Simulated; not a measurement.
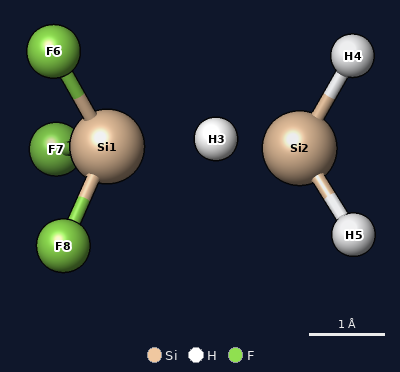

Si2H3F3, before the constrained relaxation. The picture is a ball-and-stick view, seen at a tilt.

The reaction that was planned forms Si1–H3 and breaks Si1–Si2, Si2–H3 (atoms numbered from 1 in input order).

Computed with RKS PBE0-D4/def2-SVP.

The input:
```yaml
crystal:
  periodic: [false, false, false]
  atoms:
    - {symbol: Si, position_ang: [-0.682600, -0.836800, 0.025000]}
    - {symbol: Si, position_ang: [0.794000, 1.193500, -0.597900]}
    - {symbol: H, position_ang: [0.479400, 0.264900, 1.001600]}
    - {symbol: H, position_ang: [0.410500, 2.475000, -0.024900]}
    - {symbol: H, position_ang: [2.236100, 1.006500, -0.517500]}
    - {symbol: F, position_ang: [-1.862700, -0.672500, 1.065400]}
    - {symbol: F, position_ang: [-1.504200, -1.270500, -1.275100]}
    - {symbol: F, position_ang: [0.129400, -2.160200, 0.323400]}
basis:
  gaussian: {orbitals: def2-SVP}
hamiltonian: {xc: pbe0, dispersion: d4}
relax: {f_tol: 0.08, max_steps: 120, escape_saddle: false, constraints: [{distance: [0, 2]}, {distance: [0, 1]}, {distance: [1, 2]}]}
```

**Predict the outcome.**

The atom that moves furthest after the best rigid fit is F6 (0.15 Å). By element the largest moves are F 0.15 Å, H 0.11 Å, Si 0.06 Å. Some distances before and after: Si2–H4 1.455 → 1.493 Å, Si1–F6 1.582 → 1.603 Å, Si1–F7 1.598 → 1.606 Å. Among the angles between lasting bonds that change: F6–Si1–F7 100.4° → 104.2°, F7–Si1–F8 101.0° → 104.8°. The optimiser took 5 steps.

The structure at the end:

```xyz
8

Si   -0.6912   -0.8500   -0.0366
Si    0.7722    1.2009   -0.6222
H     0.4680    0.2377    0.9588
H     0.3530    2.4603    0.0618
H     2.2349    0.9368   -0.4848
F    -1.7977   -0.5405    1.0808
F    -1.5414   -1.3251   -1.3130
F     0.2020   -2.1201    0.3553
```

After the run, drawn alike:

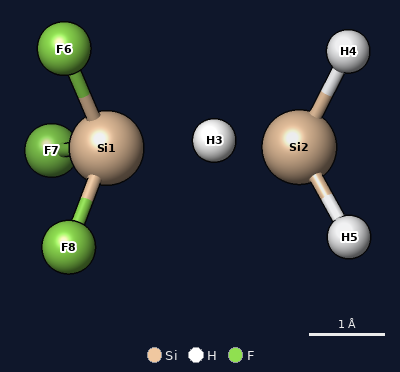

The PBE0-D4/def2-SVP run behind this (8 atoms in its input) took 7 s on 4 threads (processor not recorded). The program was a development build.
